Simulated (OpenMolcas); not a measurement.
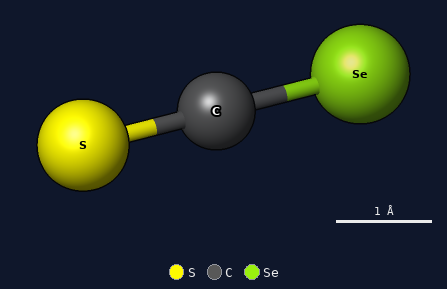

The structure (ball-and-stick view, seen at a tilt). Bond lengths as drawn: C–S 1.55 Å and C–Se 1.68 Å.

## Run report: CSSe, single-point calculation (part 1 of 2)

- system: CSSe
- method: HF/ANO-S-VDZP, UHF (OpenMolcas 26.06)

The geometry comes from this level: GFN2-xTB.

**Input**
```
* CSSe Hartree-Fock
>>> EXPORT MOLCAS_PRINT=2

&GATEWAY
 Coord
 3
 bohr
 S      2.15674443    -1.87657363     0.95631480
 C      0.05674848    -0.04937854     0.02519005
 Se    -2.21349290     1.92595217    -0.98150485
 Basis=ANO-S-VDZP
 Group=NoSym

&SEWARD

&SCF
 UHF
 Scramble=0.25
 PrOrbitals=1 1
```

Launch command:
```bash
export MOLCAS_MEM=1860
pymolcas step1.input > step1.log
```

**What the program printed**
```
--- Start Module: gateway ---

                                              &GATEWAY

                       available to each process: 1.9 GB of memory, 1 thread

++    Symmetry information:
      ---------------------

                    Character Table for C1

                             E
                    a        1  x, y, xy, Rz, z, xz, Ry, yz, Rx, I
--

++    Basis set information:
      ----------------------

      Basis set label: S.ANO-S...4S3P1D.

      Electronic valence basis set:
      ------------------
      Associated Effective Charge  16.000000 au
      Associated Actual Charge     16.000000 au
      Nuclear Model: Point charge

      Shell  nPrim  nBasis  Cartesian Spherical Contaminant
         s      13       4        X
         p      10       3        X
         d       4       1                 X

      Basis set label: C.ANO-S...3S2P1D.

      Electronic valence basis set:
      ------------------
      Associated Effective Charge   6.000000 au
      Associated Actual Charge      6.000000 au
      Nuclear Model: Point charge

      Shell  nPrim  nBasis  Cartesian Spherical Contaminant
         s      10       3        X
         p       6       2        X
         d       3       1                 X

      Basis set label: SE.ANO-S...5S4P2D.

      Electronic valence basis set:
      ------------------
      Associated Effective Charge  34.000000 au
      Associated Actual Charge     34.000000 au
      Nuclear Model: Point charge

      Shell  nPrim  nBasis  Cartesian Spherical Contaminant
         s      17       5        X
         p      15       4        X
         d       9       2                 X
--

++    Molecular structure info:
      -------------------------

                    ************************************************
                    **** Cartesian Coordinates / bohr, angstrom ****
                    ************************************************

     Center  Label                x              y              z                     x              y              z
        1      S1               2.156744      -1.876574       0.956315              1.141300      -0.993040       0.506060
        2      C2               0.056748      -0.049379       0.025190              0.030030      -0.026130       0.013330
        3      SE3             -2.213493       1.925952      -0.981505             -1.171330       1.019170      -0.519390

                    ***************************************
                    *    InterNuclear Distances / bohr    *
                    ***************************************

               1 S1            2 C2            3 SE3
    1 S1       0.000000
    2 C2       2.935237        0.000000
    3 SE3      6.108463        3.173226        0.000000

                    *******************************************
                    *    InterNuclear Distances / angstrom    *
                    *******************************************

               1 S1            2 C2            3 SE3
    1 S1       0.000000
    2 C2       1.553261        0.000000
    3 SE3      3.232459        1.679199        0.000000
--

            Nuclear Potential Energy            186.05070710 au

--- Stop Module: gateway /rc=_RC_ALL_IS_WELL_ ---

--- Start Module: seward ---

                                              &SEWARD

                       available to each process: 1.9 GB of memory, 1 thread

               SEWARD will generate:
                  Multipole Moment integrals up to order  2
                  Kinetic Energy integrals
                  Nuclear Attraction integrals (point charge)
                  One-Electron Hamiltonian integrals
                  Velocity integrals
                  Orbital angular momentum around ( -0.8658   0.7533  -0.3839 )
                  Velocity quadrupole around ( -0.8658   0.7533  -0.3839 )
                  Two-Electron Repulsion integrals

                   Integrals are discarded if absolute value <: 1.00E-14
                   Integral cutoff threshold is set to       <: 1.00E-16

            Nuclear Potential Energy            186.05070710 au

      Basis set specifications :
      Symmetry species         a
      Basis functions           59

--- Stop Module: seward /rc=_RC_ALL_IS_WELL_ ---
--- Module seward spent 2 seconds ---

--- Start Module: scf ---

                                                &SCF

                       available to each process: 1.9 GB of memory, 1 thread

++    Input section:
      --------------

      Header of the integral files:

      Cartesian coordinates in angstrom:
      -----------------------------------------------------
      No.  Label        X            Y            Z
      -----------------------------------------------------
       1   S1         1.14130000  -0.99304000   0.50606000
       2   C2         0.03003000  -0.02613000   0.01333000
       3   SE3       -1.17133000   1.01917000  -0.51939000
      -----------------------------------------------------
      Nuclear repulsion energy =  186.05070710
--

++    Orbital specifications:
      -----------------------

      Symmetry species               1
                                     a
      Frozen orbitals                0
      Occupied orbitals alpha       28
      Occupied orbitals beta        28
      Secondary orbitals alpha      31
      Secondary orbitals beta       31
      Deleted orbitals               0
      Total number of orbitals      59
      Number of basis functions     59
--

      Molecular charge                           0.000

++    Optimization specifications:
      ----------------------------

      SCF Algorithm: Conventional USCF
      D(i)-D(i-1) density differences are used
      Number of density matrices in core                 5
      Maximum number of NDDO SCF iterations            400
      Maximum number of HF SCF iterations              400
      Threshold for SCF energy change             1.00E-09
      Threshold for density matrix                1.00E-04
      Threshold for Fock matrix                   1.50E-04
      Threshold for linear dependence             1.00E-09
      Threshold at which DIIS is turned on        1.50E-01
      Maximum depth in the DIIS procedure                5
      Maximum depth in the BFGS Hessian update          30
      Threshold at which QNR/C2DIIS is turned on  7.50E-02
      Threshold for Norm(delta) (QNR/C2DIIS)      1.00E-03
      All orbitals punched on: UHFORB
--

      Input vectors read from INPORB
      Orbital file label: *Guess orbitals
      Start orbitals are scrambled in order to introduce symmetry breaking

++ Convergence information
                               UHF SCF        iterations: Energy and convergence statistics

Iter     Tot. SCF        One-elec.       Two-elec.     Energy      Max Dij or  Max Fij      DNorm      TNorm      AccCon     Time
         Energy          Energy          Energy        Change      Delta Norm                                                in Sec.

 The total and one-electron energies are shifted by a value of      2000. a.u.

   1  -834.969674485 -2307.003129153  1285.982747573   0.00E+00    5.27E-01*   1.30E-01*    1.06E+01   3.05E+02   None         0.
   2  -827.114072151 -2270.616092408  1257.451313162   7.86E+00*   3.56E-01*   4.77E-01*    2.36E+01   3.02E+02   EDIIS        0.
   3  -835.153944181 -2317.808243351  1296.603592075  -8.04E+00*   3.92E-01*   1.19E-01*    1.74E+00   3.07E+02   EDIIS        0.
   4  -835.179804978 -2313.082369303  1291.851857229  -2.59E-02*   5.41E-02*   4.86E-02*    1.26E+00   3.06E+02   EDIIS        0.
   5  -835.258953500 -2314.625536838  1293.315876243  -7.91E-02*   5.02E-02*   1.10E-02*    2.60E-01   3.06E+02   c2DIIS       0.
   6  -835.260995051 -2314.797755971  1293.486053825  -2.04E-03*   4.70E-02*   5.43E-03*    1.21E-01   3.06E+02   QNRc2DIIS    0.
   7  -835.261372687 -2314.638731521  1293.326651739  -3.78E-04*   4.81E-02*   6.30E-03*    8.20E-02   3.06E+02   QNRc2DIIS    0.
   8  -835.261683701 -2314.651536091  1293.339145294  -3.11E-04*   7.42E-02*   4.33E-03*    7.67E-02   3.06E+02   QNRc2DIIS    0.
   9  -835.261908562 -2314.736692354  1293.424076696  -2.25E-04*   4.76E-02*   2.57E-03*    1.25E-01   3.06E+02   QNRc2DIIS    0.
  10  -835.262008581 -2314.730737041  1293.418021365  -1.00E-04*   9.64E-02*   2.37E-03*    8.07E-02   3.06E+02   QNRc2DIIS    0.
  11  -835.262208214 -2314.710857213  1293.397941903  -2.00E-04*   1.93E-02*   1.28E-03*    1.63E-01   3.06E+02   QNRc2DIIS    0.
  12  -835.262227068 -2314.707802999  1293.394868836  -1.89E-05*   4.66E-02*   1.11E-03*    3.32E-02   3.06E+02   QNRc2DIIS    0.
  13  -835.262264157 -2314.702794477  1293.389823224  -3.71E-05*   1.43E-02*   5.71E-04*    8.05E-02   3.06E+02   QNRc2DIIS    0.
  14  -835.262270995 -2314.711456491  1293.398478401  -6.84E-06*   1.71E-02*   5.32E-04*    2.49E-02   3.06E+02   QNRc2DIIS    0.
  15  -835.262279039 -2314.710893534  1293.397907400  -8.04E-06*   1.61E-02*   4.32E-04*    3.06E-02   3.06E+02   QNRc2DIIS    0.
  16  -835.262285009 -2314.714434432  1293.401442328  -5.97E-06*   1.82E-02*   4.19E-04*    2.82E-02   3.06E+02   QNRc2DIIS    0.
  17  -835.262289987 -2314.720217667  1293.407220585  -4.98E-06*   4.03E-03*   1.46E-04     3.23E-02   3.06E+02   QNRc2DIIS    0.
  18  -835.262290468 -2314.709490206  1293.396492642  -4.81E-07*   1.47E-03*   8.75E-05     7.14E-03   3.06E+02   QNRc2DIIS    0.
  19  -835.262290627 -2314.710814577  1293.397816855  -1.59E-07*   1.27E-03*   6.87E-05     2.41E-03   3.06E+02   QNRc2DIIS    0.
  20  -835.262290717 -2314.711549585  1293.398551772  -9.04E-08*   5.64E-04    2.40E-05     1.80E-03   3.06E+02   QNRc2DIIS    0.
  21  -835.262290738 -2314.711951797  1293.398953964  -2.02E-08*   2.15E-04    9.43E-06     8.23E-04   3.06E+02   QNRc2DIIS    0.
  22  -835.262290741 -2314.711727105  1293.398729269  -3.25E-09*   1.08E-04    6.69E-06     3.37E-04   3.06E+02   QNRc2DIIS    0.
  23  -835.262290742 -2314.711747103  1293.398749266  -9.01E-10    4.61E-05    4.27E-06     1.57E-04   3.06E+02   QNRc2DIIS    0.

       Convergence after  23 Iterations
--

 *****************************************************************************************************************************
 *                                             SCF/KS-DFT Program, Final results                                             *
 *                                                       Final Results                                                       *
 *****************************************************************************************************************************

::    Total SCF energy                              -2835.2622907418
      One-electron energy                           -4314.7117471031
      Two-electron energy                            1293.3987492661
      Nuclear repulsion energy                        186.0507070953
      Kinetic energy (interpolated)                  2835.4250636278
      Virial theorem                                    0.9999425931
      Total spin, S(S+1)                                0.0000000076
      Total spin, S                                     0.0000000076
      Max non-diagonal density matrix element           0.0000275851
      Max non-diagonal Fock matrix element              0.0000033102

      All orbitals with orbital energies smaller than  E(LUMO)+0.5 are printed

++    Molecular orbitals:
      -------------------

      Title: UHF orbitals (alpha)

      Molecular orbitals for symmetry species 1: a

          Orbital            1         2         3         4         5         6         7         8         9        10
          Energy         -460.8542  -91.9952  -60.6590  -54.2612  -54.2605  -54.2605  -11.4018   -9.0014   -8.9272   -6.6839
          Occ. No.          1.0000    1.0000    1.0000    1.0000    1.0000    1.0000    1.0000    1.0000    1.0000    1.0000
```

Time and hardware: the OpenMolcas run behind this (3 atoms in its input) took 5.7 s of wall time on one thread of Arm Neoverse V1. The host was shared, so the time is rough.
